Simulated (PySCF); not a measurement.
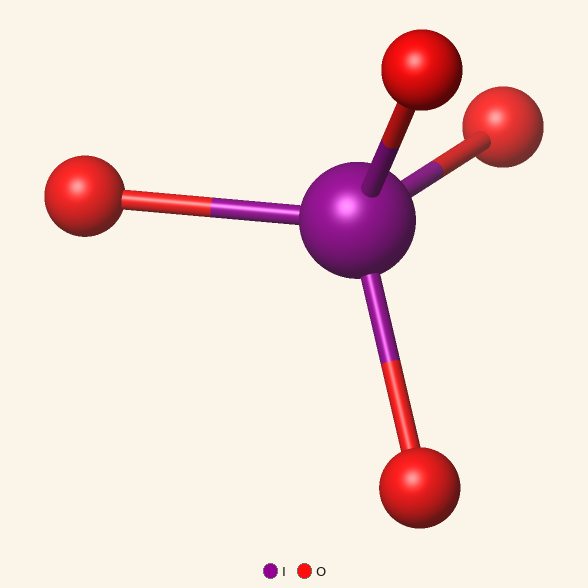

State: charge −1, singlet. The computed structure is the end point of a PBE0/def2-SVPD with core potentials optimisation. Level of theory: RKS-based PBE0, I def2-SVPD with ECP28, O def2-SVPD; scalar-relativistic core potentials; density fitting (PySCF 2.14.0).

Q: What is the mean static polarisability?

A: 59.6 bohr³.

Q: What is the HOMO energy (Kohn–Sham orbital)?

A: −4.14 eV.

Time and hardware: the PySCF run behind this (5 atoms in its input) took 17 s of wall time on 4 threads (processor not recorded).
